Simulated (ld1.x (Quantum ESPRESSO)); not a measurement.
# Pseudopotential generation for gold: TM, PBEsol

Task: generate the file, and judge it by its errors in other configurations, its logarithmic derivatives, its ghosts and its cutoff.

Program: ld1.x (Quantum ESPRESSO) 7.5. Reference atom: PBEsol, scalar-relativistic, spherical and spin-unpolarised. All values are calculated.

## Step 1: Starting point

The settings as typed:

- element: gold (Au, Z = 79)
- type: norm-conserving Troullier–Martins (Kleinman–Bylander form)
- frozen core: [Kr] 4d10 4f14
- valence charge: 19
- reference configuration: 5s2 5p6 5d10 6s1 6p0
- partial waves: 5s (bound): rc 1.55 bohr; 5d (bound): rc 1.95 bohr; 5p (bound): rc 1.25 bohr
- occupied shells without a wave: 6s
- local potential: the p channel
- core correction: a·sin(br)/r model core inside 0.85 bohr

The nodes and maxima of the atom's own shells, from an earlier all-electron run, set the scale for the radii.

All-electron outer shells of the reference configuration (PBEsol, scalar-relativistic, ld1.x):

```json
{"shell": "4d", "level (eV)": "-325.75", "outermost node (bohr)": "0.20", "outermost maximum (bohr)": "0.41"}
{"shell": "5s", "level (eV)": "-108.44", "outermost node (bohr)": "0.48", "outermost maximum (bohr)": "0.84"}
{"shell": "4f", "level (eV)": "-81.19", "outermost node (bohr)": "–", "outermost maximum (bohr)": "0.37"}
{"shell": "5p", "level (eV)": "-59.80", "outermost node (bohr)": "0.52", "outermost maximum (bohr)": "0.96"}
{"shell": "5d", "level (eV)": "-6.90", "outermost node (bohr)": "0.56", "outermost maximum (bohr)": "1.21"}
{"shell": "6s", "level (eV)": "-5.80", "outermost node (bohr)": "1.11", "outermost maximum (bohr)": "2.32"}
{"shell": "6p", "level (eV)": "-0.70", "outermost node (bohr)": "1.32", "outermost maximum (bohr)": "3.55"}
```

## Step 2: Generation

File Au.in:

```
 &input
   title='Au', zed=79., rel=1, dft='PBESOL', iswitch=3,
   config='[Xe] 4f14 5d10 6s1 6p0',
   nld=3, rlderiv=2.15, eminld=-10.0, emaxld=5.0, deld=0.04
 /
 &inputp
   pseudotype=2, tm=.true., lloc=1,
   nlcc=.true., rcore=0.85,
   file_pseudopw='Au.UPF', file_wfcaegen='ae.wfc', file_wfcncgen='nc.wfc', file_beta='beta', file_chi='chi'
 /
3
5S  1  0   2.00   0.00  1.55  1.55  0.0
5D  3  2  10.00   0.00  1.95  1.95  0.0
5P  2  1   6.00   0.00  1.25  1.25  0.0
 &test
   configts(1)='5s2 5p6 5d10 6s1 6p0'
 /
```

On the command line:

```sh
ld1.x < Au.in > Au.out
```

Output in Au.out (without the banner and most projector matrices):

```text
     Program LD1 v.7.5
     --------------------------- All-electron run ----------------------------

     Au
     scalar relativistic calculation

     atomic number is 79.00
     dft =PBESOL   lsd =0 sic =0 latt =0  beta=0.20 tr2=1.0E-14
     Exchange-correlation= PBESOL
                           (   1   4  10   8   0   0   0)
     mesh =1279 r(mesh) = 100.03820 a.u. xmin = -7.00 dx = 0.01250
     1 Ry =  13.60569312 eV, c = 137.03599908

     n l     nl                  e(Ry)          e(Ha)          e(eV)
     1 0     1S 1( 2.00)     -5935.7576     -2967.8788    -80760.0967
     2 0     2S 1( 2.00)     -1047.3077      -523.6538    -14249.3469
     2 1     2P 1( 6.00)      -905.3791      -452.6896    -12318.3104
     3 0     3S 1( 2.00)      -247.1762      -123.5881     -3363.0041
     3 1     3P 1( 6.00)      -206.0203      -103.0101     -2803.0489
     4 0     4S 1( 2.00)       -53.6236       -26.8118      -729.5858
     4 1     4P 1( 6.00)       -40.1299       -20.0650      -545.9954
     3 2     3D 1(10.00)      -162.0761       -81.0381     -2205.1580
     5 0     5S 1( 2.00)        -7.9699        -3.9850      -108.4366
     5 1     5P 1( 6.00)        -4.3955        -2.1978       -59.8042
     4 2     4D 1(10.00)       -23.9421       -11.9710      -325.7487
     4 3     4F 1(14.00)        -5.9675        -2.9838       -81.1921
     5 2     5D 1(10.00)        -0.5072        -0.2536        -6.9013
     6 0     6S 1( 1.00)        -0.4263        -0.2131        -5.7999
     6 1     6P 1( 0.00)        -0.0516        -0.0258        -0.7020

     final scf error:  5.2E-15 reached in  36 iterations

     Etot =  -38013.230814 Ry,  -19006.615407 Ha, -517196.353070 eV

     Ekin =   42540.318734 Ry,   21270.159367 Ha,  578790.522046 eV
     Encl =  -94610.850843 Ry,  -47305.425422 Ha,-1287246.202682 eV
     Eh   =   14771.373626 Ry,    7385.686813 Ha,  200974.776560 eV
     Exc  =    -714.072330 Ry,    -357.036165 Ha,   -9715.448995 eV

     normalization and overlap integrals

     s(1S/1S) =  1.000000  <r> =   0.0169  <r2> =    0.0004  r(max) =   0.0104
     s(2S/2S) =  1.000000  <r> =   0.0711  <r2> =    0.0060  r(max) =   0.0604
     s(2P/2P) =  1.000000  <r> =   0.0643  <r2> =    0.0050  r(max) =   0.0501
     s(3S/3S) =  1.000000  <r> =   0.1839  <r2> =    0.0387  r(max) =   0.1704
     s(3P/3P) =  1.000000  <r> =   0.1852  <r2> =    0.0398  r(max) =   0.1683
     s(4S/4S) =  1.000000  <r> =   0.4071  <r2> =    0.1870  r(max) =   0.3841
     s(4P/4P) =  1.000000  <r> =   0.4337  <r2> =    0.2138  r(max) =   0.4038
     s(3D/3D) =  1.000000  <r> =   0.1677  <r2> =    0.0329  r(max) =   0.1378
     s(5S/5S) =  1.000000  <r> =   0.9266  <r2> =    0.9637  r(max) =   0.8441
     s(5P/5P) =  1.000000  <r> =   1.0729  <r2> =    1.3036  r(max) =   0.9565
     s(4D/4D) =  1.000000  <r> =   0.4585  <r2> =    0.2429  r(max) =   0.4088
     s(4F/4F) =  1.000000  <r> =   0.4987  <r2> =    0.3016  r(max) =   0.3746
     s(5D/5D) =  1.000000  <r> =   1.6192  <r2> =    3.1812  r(max) =   1.2129
     s(6S/6S) =  1.000000  <r> =   2.8452  <r2> =    9.3488  r(max) =   2.3234
     s(6P/6P) =  1.000000  <r> =   5.0741  <r2> =   31.6865  r(max) =   3.5539

     ------------------------ End of All-electron run ------------------------

     --------------------- Generating NC pseudopotential ---------------------

      Generating local pot.: lloc=1, matching radius rcloc =   1.2500

      Computing core charge for nlcc:

       r > 0.85 : true rho core
       r < 0.85 : rho core = a sin(br)/r    a=  24.18  b=   3.18

      Integrated core pseudo-charge :   9.24

      Wfc   5S  rcut= 1.538  Using Troullier-Martins method

      Wfc   5D  rcut= 1.926  Using Troullier-Martins method

     ------------------- End of pseudopotential generation -------------------

     [... the all-electron block is printed once more ...]


     Computing logarithmic derivative in   2.14218
     Computing logarithmic derivative in   2.14218
     Computing the partial wave expansion
     R is outside the sphere for l=    0 j= 0.00
       no projector for channel:   1
     R is outside the sphere for l=    2 j= 0.00

     ---------------------- Testing the pseudopotential ----------------------

     Au
     scalar relativistic calculation

     atomic number is 79.00   valence charge is 19.00
     dft =PBESOL   lsd =0 sic =0 latt =0  beta=0.20 tr2=1.0E-14
     mesh =1279 r(mesh) = 100.03820 xmin = -7.00 dx = 0.01250

     n l     nl             e AE (Ry)        e PS (Ry)    De AE-PS (Ry)
     1 0     5S   1( 2.00)       -7.96994       -7.96993       -0.00001
     2 1     5P   1( 6.00)       -4.39553       -4.39558        0.00005
     3 2     5D   1(10.00)       -0.50724       -0.50724        0.00000
     2 0     6S   1( 1.00)       -0.42628       -0.52373        0.09745  !
     3 1     6P   1( 0.00)       -0.05160       -0.05341        0.00181

     eps = 9.1E-15  iter = 18

     Etot =  -38013.230814 Ry,  -19006.615407 Ha, -517196.353070 eV
     Etotps =  -294.507388 Ry,    -147.253694 Ha,   -4006.977147 eV

     Ekin =      85.239479 Ry,      42.619739 Ha,    1159.742190 eV
     Encl =    -565.218147 Ry,    -282.609073 Ha,   -7690.184653 eV
     Ehrt =     234.455416 Ry,     117.227708 Ha,    3189.928442 eV
     Ecxc =     -49.153346 Ry,     -24.576673 Ha,    -668.765348 eV
     (Ecc =     -18.044264 Ry,      -9.022132 Ha,    -245.504719 eV)
     Epseu=       0.169210 Ry,       0.084605 Ha,       2.302222 eV

     ---------------------- End of pseudopotential test ----------------------
```

Run time: 1.7 s. Hardware: 1 thread of Neoverse-V2, shared host. (Generation and the later configuration tests together.)

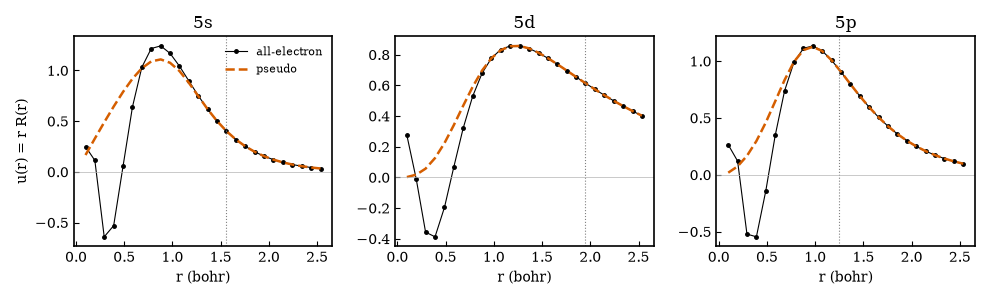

Bound waves of the atom and their pseudo partners (5s, 5d, 5p), with the matching radii dotted. The curves join 26 sampled radii, too few to resolve the innermost nodes.

(Part 1 of 2 ends here.)
